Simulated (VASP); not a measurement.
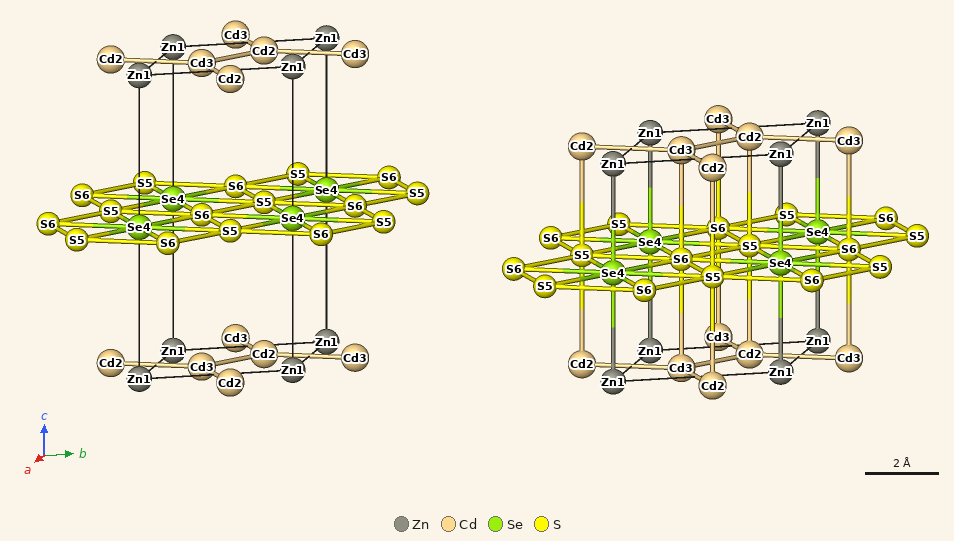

Two geometries of crystalline ZnCd2SeS2 (a generated structure, set up in P6/mmm), drawn at one scale. One is the start of a relaxation, the other its converged end. The picture is a ball-and-stick view of the cell of the calculation, seen slightly off an axis.

These are results of VASP 6.6.1, Kohn-Sham DFT of a periodic cell, PBE, VASP PAW PBE potentials, recommended, not measurements. Set-up: plane-wave cutoff 520 eV; k-point mesh 4 × 4 × 2; occupations gaussian; smearing width 0.15 eV; no spin polarisation.

Which geometry has the lower energy?

Answer. The right one is the relaxed one. The run lets cell and atoms move. After 13 geometry steps the energy has fallen by 2.211 eV per cell of the calculation. All forces vanish by symmetry, so only the cell relaxes. Pressure: 11.06 GPa at the start and −0.12 GPa at the end. No atom moves by more than 0.005 Å relative to the cell. The drawn cell changes as follows: a = b 4.445 → 4.859 Å (+9.3 %), c 8.517 → 6.110 Å (−28.3 %); the volume changes by −14.3 %. Near-neighbour distances that change, for instance: Zn1–Se4 4.259 → 3.055 Å, Cd2–S5 4.259 → 3.055 Å, S5–S6 2.566 → 2.805 Å, Cd2–Cd3 2.566 → 2.805 Å. The space group stays P6/mmm (No. 191). The volume changes by over a tenth within one run on a fixed set of plane waves, so the end point should be relaxed again from the new cell.

Limits of the set-up: without a dispersion correction the spacing of layers or molecules that only dispersion holds together is unreliable.

The PBE cell relaxation behind this (6 atoms in its input) needed 2.8 min of wall time on one MPI rank of Intel Xeon Platinum 8559C (Emerald Rapids). Launch command: `mpirun -np 1 vasp_std > vasp.out`. The host was shared, so the time is rough.
